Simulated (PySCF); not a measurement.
**C$_{8}$H$_{21}$GeN$_{3}$ (Ge(vinyl)(NHEt)3): density, localisation and related maps**

Input

```
{"job": {"kind": "uv", "xc": "PBE0", "basis": "def2-SVPD", "ip": false, "nstates": 15}, "charge": 0, "multiplicity": 1}
Ge     0.347775     0.102596     0.192911
C      0.193599    -0.012598     2.124793
C      1.234041    -0.350460     2.893320
H     -0.774682     0.195462     2.596766
H      2.211652    -0.570858     2.449420
H      1.158055    -0.422892     3.984719
N      2.134127     0.249435    -0.160236
C      2.662181    -0.031473    -1.477425
C      2.567033     1.121533    -2.469625
H      2.633122     0.982488     0.334144
H      3.714911    -0.359108    -1.391637
H      2.108366    -0.900226    -1.871764
H      1.515761     1.415735    -2.615950
H      2.990370     0.847194    -3.449450
H      3.117592     2.004471    -2.104247
N     -0.570056     1.464129    -0.630464
C     -1.995569     1.661115    -0.495649
C     -2.423841     2.516923     0.689835
H     -0.048807     2.330707    -0.721972
H     -2.400260     2.106094    -1.424709
H     -2.468678     0.666125    -0.420464
H     -2.097179     2.070535     1.642122
H     -3.518517     2.636716     0.726218
H     -1.979943     3.523879     0.627471
N     -0.308603    -1.393421    -0.608252
C     -0.505212    -2.670727     0.031864
C     -1.907536    -2.888426     0.584100
H     -0.880457    -1.231542    -1.430257
H     -0.258186    -3.489131    -0.671010
H      0.225829    -2.762068     0.852706
H     -2.145461    -2.133572     1.350504
H     -2.013190    -3.885601     1.041324
H     -2.662549    -2.804805    -0.214834
```

Run with:

```sh
OMP_NUM_THREADS=2 python probes_run.py task.json out
```

Geometry: PBE0-D3(BJ)/def2-SVP.

Computed with PBE0/def2-SVPD, SCF density, gas phase in PySCF 2.14.0.

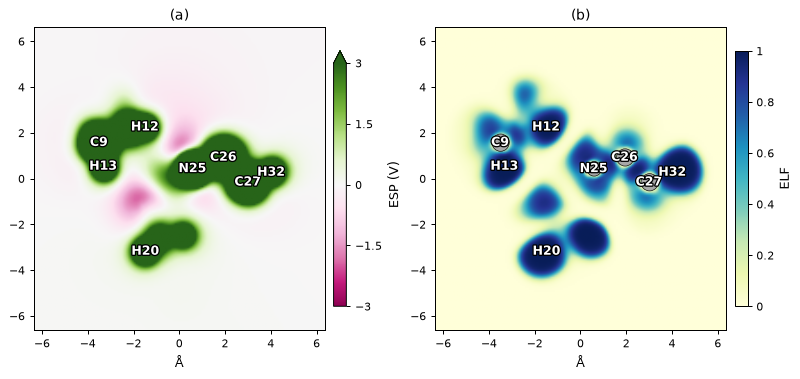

Figure 1. (a) electrostatic potential; (b) electron localisation function on the plane of atoms N25, C26 and C27. Grey discs cover the atomic cores in the ELF map.

### What do the fields say about this system?

- The section cuts through C, H and N sites.
- C–N (1.44 Å): the ELF peaks at about 0.95 between the atoms; a covalent bond.
- C–C (1.52 Å): the ELF peaks at about 0.95 between the atoms; a covalent bond.
- C–H (1.10 Å): the ELF climbs to about 1 towards the hydrogen, as it does in any bond to H (a covalent bond by its length).
- The ELF also peaks beside N16, away from the bonds: lone-pair regions.
- In this plane, outside the dense part of the molecule, the potential is most negative (−1.9 V) near N16, which lies off the plane.

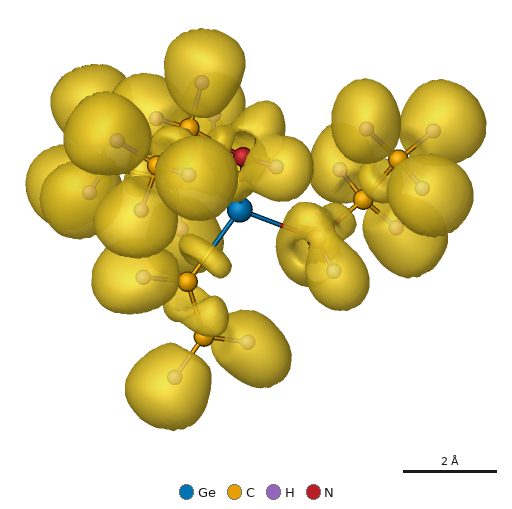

Figure 2. Isosurface of the ELF at 0.75 (yellow), seen from one side. Only the valence region is drawn (cores and ρ < 0.01 e/Å³ removed).

### Describe the localisation domains.

The ELF exceeds this value in four regions between bonded C–C atoms (shared pairs), 18 regions around hydrogen nuclei, one lobe of the valence shell of C pointing towards Ge (polar bonds) and three joined regions spread over several atoms (H, N), in which their bonds and any lone pairs are merged. Along the contacts the grid gives the following. C–C (1.34 Å): the ELF peaks at about 0.95 between the atoms; a short, multiple covalent bond.

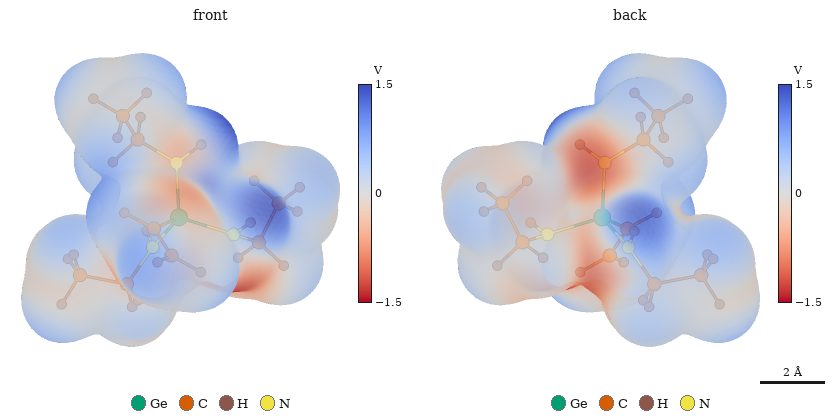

Figure 3. The molecular electrostatic potential painted on the density surface at 0.002 e/bohr³, seen from the front and from behind; red is negative and blue positive.

### Describe the electrostatic potential map.

The most negative region (about −1.2 V) lies over N7 and N16, the most positive (about +1.3 V) over H10, H19 and H28.

### What dipole moment does the calculation give?

Its dipole moment is 0.91 D.

Timing: the TDDFT PBE0/def2-SVPD run behind this (33 atoms in its input) took 2.7 min (wall time) on 2 threads of Intel Xeon 6975P-C, with a peak memory of 3.4 GiB. The host was shared with other jobs.
